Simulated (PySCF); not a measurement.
## Run report: C$_{4}$H$_{8}$F$_{2}$, NMR shielding calculation

System: C$_{4}$H$_{8}$F$_{2}$, SMILES C[C@@H](F)[C@@H](C)F.
Method: GIAO PBE0/pcSseg-1 NMR shielding, non-relativistic, gas phase (PySCF 2.14.0).

The geometry comes from this level: GFN2-xTB, NEB image 8 of 0 to 8. It belongs to a series of runs on one base structure; here: NEB image 8 of 0 to 8. Figures and captions count atoms from 1; the log counts them from 0 in places.

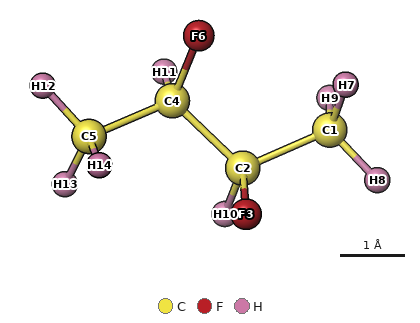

Fig. 1: The structure as given in the input (ball-and-stick view, seen at a tilt; atoms are numbered from 1 in the order of the input). Bond lengths as drawn: C–C 1.52 to 1.54 Å, C–F 1.38 Å and C–H 1.09 to 1.10 Å.

**Key numbers**

| quantity | value |
| --- | --- |
| outcome | converged |
| total energy | −356.512640 hartree |
| HOMO | −9.01 eV |
| LUMO | 1.25 eV |
| dipole moment | 2.45 D |
| isotropic shielding, C | 92.5 to 168.1 ppm |
| isotropic shielding, F | 398.7 ppm |
| isotropic shielding, H | 27.2 to 30.8 ppm |
| hardware | 1 CPU thread, shared host |
| wall time | 36 s |
| peak memory | 0.77 GiB |

**The input**
```
{"job": {"kind": "nmr", "xc": "PBE0", "basis": "pcSseg-1", "pop": false}, "charge": 0, "multiplicity": 1}
C      1.907000     0.231500     0.315600
C      0.457400     0.621600     0.076100
F      0.355800     1.244600    -1.152800
C     -0.499000    -0.580100     0.124400
C     -1.898000    -0.240700    -0.363800
F      0.010800    -1.607000    -0.646200
H      2.214100    -0.508400    -0.419400
H      2.541900     1.108400     0.220000
H      2.017800    -0.186800     1.311900
H      0.116600     1.362900     0.811800
H     -0.518000    -0.966000     1.152700
H     -2.516200    -1.134600    -0.356700
H     -2.343400     0.509500     0.283200
H     -1.847500     0.144800    -1.379000
```

The first line tells a small driver script what to run in PySCF; the rest is the geometry in Å.

Command:
```bash
OMP_NUM_THREADS=1 python <driver script> task.json out
```

**What the program printed**
```
coarse grid: 11480 points
cycle   1  E = -356.3833056271  dE =  4.958e-01  |g| = 6.700e-01  |ddm| = 3.008e+00
cycle   2  E = -356.3218492584  dE =  6.146e-02  |g| = 9.476e-01  |ddm| = 1.040e+00
cycle   3  E = -356.4610573011  dE = -1.392e-01  |g| = 8.065e-02  |ddm| = 6.358e-01
cycle   4  E = -356.4622392170  dE = -1.182e-03  |g| = 3.005e-02  |ddm| = 6.774e-02
cycle   5  E = -356.4624417660  dE = -2.025e-04  |g| = 3.553e-03  |ddm| = 2.241e-02
cycle   6  E = -356.4624441019  dE = -2.336e-06  |g| = 8.865e-04  |ddm| = 2.913e-03
final grid: 111016 points
cycle   7  E = -356.5126254597  dE = -4.224e-05  |g| = 7.867e-03  |ddm| = 2.301e-02
cycle   8  E = -356.5126181705  dE =  7.289e-06  |g| = 1.035e-02  |ddm| = 1.225e-02
cycle   9  E = -356.5126394232  dE = -2.125e-05  |g| = 1.167e-03  |ddm| = 6.480e-03
cycle  10  E = -356.5126396451  dE = -2.219e-07  |g| = 2.100e-04  |ddm| = 9.195e-04
cycle  11  E = -356.5126396524  dE = -7.288e-09  |g| = 2.292e-05  |ddm| = 1.242e-04
cycle  12  E = -356.5126396525  dE = -9.209e-11  |g| = 9.505e-06  |ddm| = 2.443e-05
```

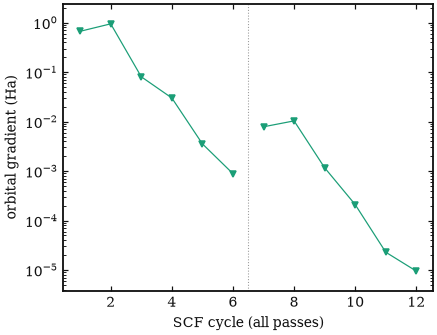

Fig. 2: Convergence of the self-consistent field: orbital gradient against the SCF cycle. The dotted line marks the change from a coarse to the final integration grid. The first 6 cycles use a coarse grid, the final grid takes over at cycle 7, and the field converges after 12 cycles in all.

```
converged SCF energy = -356.5126396525

GIAO shielding tensors (ppm)
atom      isotropic    diamagn.    paramagn.     s11        s22        s33       span
  0 C      168.115     247.329     -79.214    148.795    169.001    186.548     37.753
  1 C       92.494     244.567    -152.073     62.550     82.073    132.858     70.309
  2 F      398.666     474.972     -76.306    379.504    392.683    423.810     44.306
  3 C       92.526     244.561    -152.036     62.554     82.113    132.911     70.357
  4 C      168.133     247.336     -79.203    148.828    169.008    186.564     37.737
  5 F      398.693     474.982     -76.289    379.605    392.737    423.736     44.131
  6 H       29.576      29.525       0.051     25.330     29.405     33.993      8.663
  7 H       30.105      28.366       1.739     26.025     27.850     36.439     10.414
  8 H       30.806      29.399       1.407     26.640     28.305     37.471     10.831
  9 H       27.223      31.210      -3.987     24.914     26.455     30.299      5.385
 10 H       27.220      31.214      -3.994     24.901     26.461     30.300      5.400
 11 H       30.105      28.367       1.737     26.029     27.844     36.440     10.411
 12 H       30.806      29.400       1.406     26.637     28.313     37.470     10.834
 13 H       29.580      29.527       0.052     25.328     29.414     33.997      8.669
```

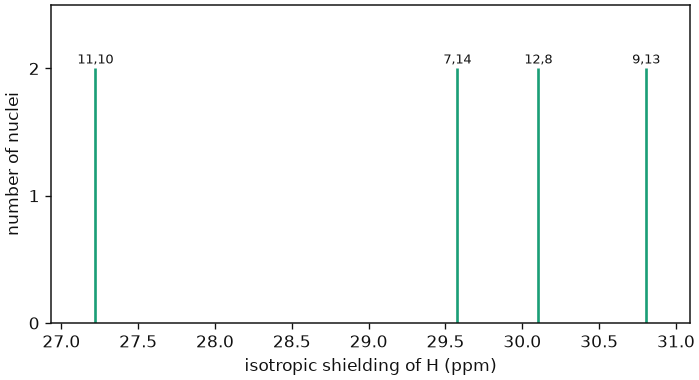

Fig. 3: Isotropic shieldings of the hydrogen nuclei in this fixed geometry, labelled by atom number; shielding grows to the right, so chemical shift grows to the left. The least shielded is H11 (27.2 ppm), the most shielded H13 (30.8 ppm).
